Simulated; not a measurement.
# Bands of hBN bilayer along high-symmetry lines

HBN bilayer, with a = 2.508 Å in the plane. These bands were computed with PBE (a plane-wave cutoff of 420 eV and 24 × 24 × 1 k-points). Zero is the top of the valence band.

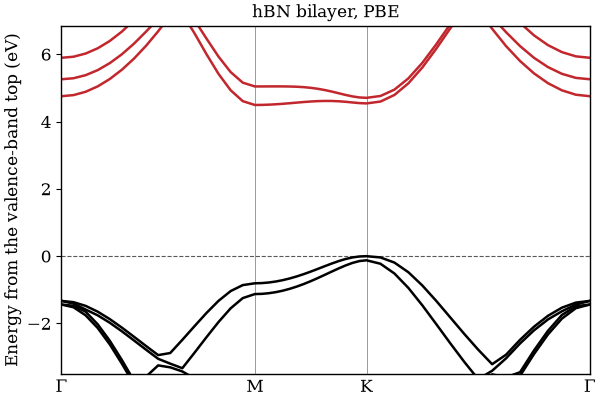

## Exercises

1. Where on the path does the valence band peak?
2. Where is the bottom of the conduction band?
3. Is the gap on this path direct, and how large is it?

## Answers

1. At K.
2. At M.
3. Indirect, 4.49 eV; the smallest vertical gap is 4.54 eV.

Gaps from PBE tend to fall short of measured ones, often by a third or more.

The run (SCF, bands and DOS, PBE-D3(BJ), BN, 4 atoms, k-mesh 24×24×1, cutoff 420 eV) took 15 s on 2 threads of Arm Neoverse N1, shared host.
